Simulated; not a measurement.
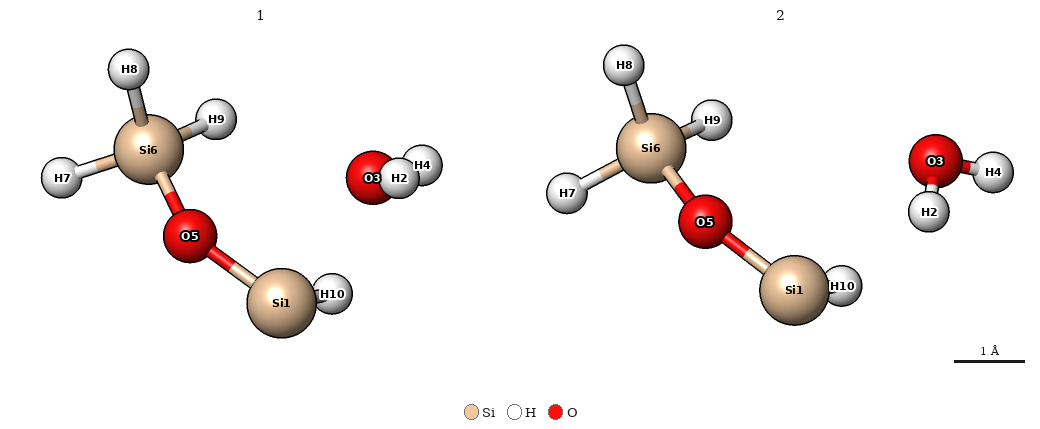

Two geometries of Si2H6O2, drawn at one scale. One is the start of a relaxation, the other its converged end. Style: ball-and-stick. Shown at a tilt.

Computed with RHF/6-31G* in the program. Settings: no spin polarisation; force threshold 0.03 eV/Å; at most 50 steps.

Question: Which geometry has the lower energy?

Answer: Structure 1 is the relaxed one. The run was meant to prepare an end point of a later path (reaction) calculation, from a guessed geometry; whether the relaxed structure still is that end point isn't judged here. The largest move after the best rigid fit is that of H4, 0.86 Å. Largest moves by element: H 0.86 Å, O 0.71 Å, Si 0.29 Å. Among the contacts that change: Si1–O3 2.870 → 2.289 Å, H2–O3 0.971 → 0.950 Å, Si1–O5 1.641 → 1.660 Å, O5–Si6 1.642 → 1.631 Å. Bond angles that change, for instance: Si1–O5–Si6 149.6° → 146.3°, H2–O3–H4 105.7° → 107.9°. The energy falls by 24.0 kJ/mol in 15 accepted moves (16 points after the start). The largest force component goes from 1.2 to 0.018 eV/Å. The line search rejected the trial step at point 1 of the run, counted from 0.

Limits of the set-up: the start holds two separate molecules, 2.7 Å apart at their closest, whose relative position is a soft coordinate and is computed without a dispersion correction; Hartree-Fock leaves out electron correlation.

Run time: the run behind this (10 atoms in its input) took 33 s of wall time on one thread of Arm Neoverse V1, with a peak memory of 0.14 GiB. The command was `dft run input.yaml --threads 1 --pin off --max-ram 2048MiB --backend cpu --events-out ev --progress --plain --runs-dir out`. The host was shared, and the program was a development build.
